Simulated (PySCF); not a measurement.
# C2H6O2Si (SMILES C=CO[SiH2]O): what the fields show

The calculation's input:

```
{"job": {"kind": "nmr", "xc": "PBE0", "basis": "pcSseg-1", "pop": false}, "charge": 0, "multiplicity": 1}
C     -1.805600     0.363500     0.164900
C     -1.255200    -0.761800    -0.252500
O      0.055500    -1.055000    -0.261300
Si     1.396300    -0.264400     0.184900
O      1.495300     1.109300    -0.681800
H     -2.869600     0.502800     0.131200
H     -1.204400     1.171900     0.540700
H     -1.848900    -1.583100    -0.639300
H      1.392000     0.068300     1.609300
H      2.403000    -1.238400    -0.202400
H      2.247000     1.689600    -0.619700
```

Command:

```sh
OMP_NUM_THREADS=1 python probes_run.py task.json out
```

Geometry: GFN2-xTB, NEB image 0 of 0 to 8.

Computed with PBE0/pcSseg-1, SCF density, gas phase, non-relativistic in PySCF 2.14.0.

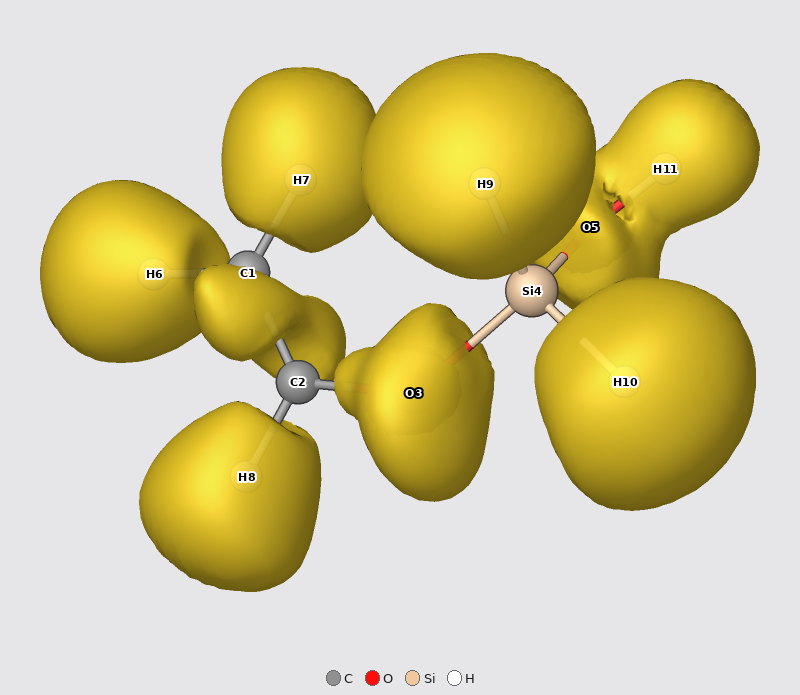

Figure 1. Isosurface of the ELF at 0.75 (yellow), seen at a tilt. Only the valence region is drawn (cores and ρ < 0.01 e/Å³ removed).

> What do the ELF domains correspond to?

The ELF exceeds this value in one region between bonded C–C atoms (shared pairs), five regions around hydrogen nuclei, one region on O in which the atom's valence shell and bonds are merged and one joined region spread over several atoms (H, O), in which their bonds and any lone pairs are merged. Along the contacts the grid gives the following. C–C (1.32 Å): the ELF peaks at about 0.90 between the atoms; a short, multiple covalent bond. C–O (1.34 Å): the ELF peaks at about 0.85 between the atoms, as expected for a polar covalent bond.

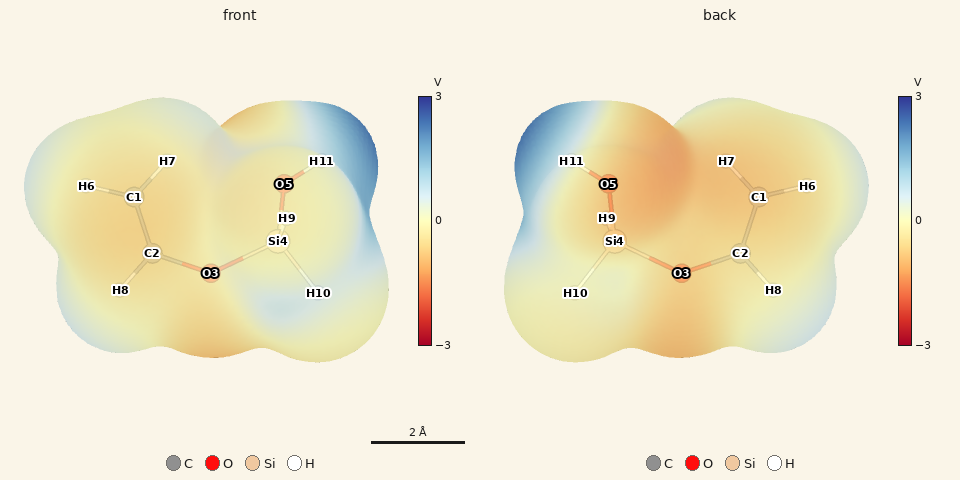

Figure 2. The molecular electrostatic potential painted on the density surface at 0.001 e/bohr³, seen from the front and from behind; the colour scale runs from red (negative) to blue (positive).

> Describe the electrostatic potential map.

The most negative region (about −1.3 V) lies over O5, the most positive (about +2.3 V) over H11. O5 is a likely acceptor of a hydrogen bond.

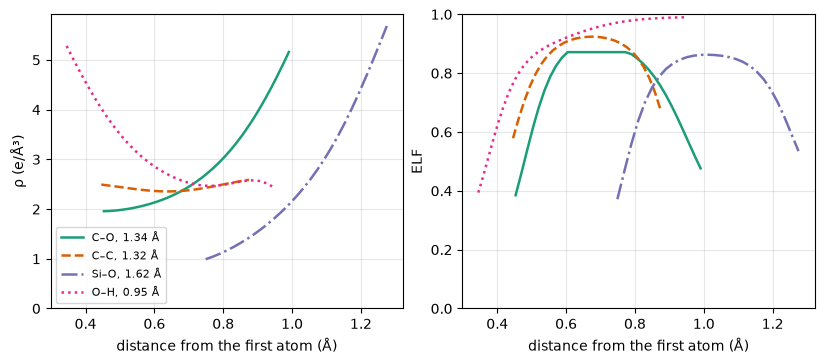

Figure 3. Total electron density and ELF along straight lines between neighbouring atoms. The curves leave out the atomic cores.

> What can be read from the curves?

C–O (1.34 Å): ρ is about 2.3 e/Å³ halfway; the ELF peaks at about 0.85 between the atoms; a polar covalent bond.
C–C (1.32 Å): ρ is about 2.4 e/Å³ halfway; the ELF peaks at about 0.90 between the atoms; a short, multiple covalent bond.
Si–O (1.62 Å): ρ at the midpoint is about 1.2 e/Å³; the ELF peaks at about 0.85 between the atoms (a short, strongly polar bond).
O–H (0.95 Å): ρ at the midpoint is about 3.7 e/Å³; the ELF climbs to about 1 towards the hydrogen, as it does in any bond to H (a covalent bond by its length).

Time and hardware: the PBE0/pcSseg-1 NMR shielding run behind this (11 atoms in its input) took 8.3 s of wall time on one thread of Intel Xeon 6975P-C, with a peak memory of 0.57 GiB. The host was shared with other jobs, which can slow a run.
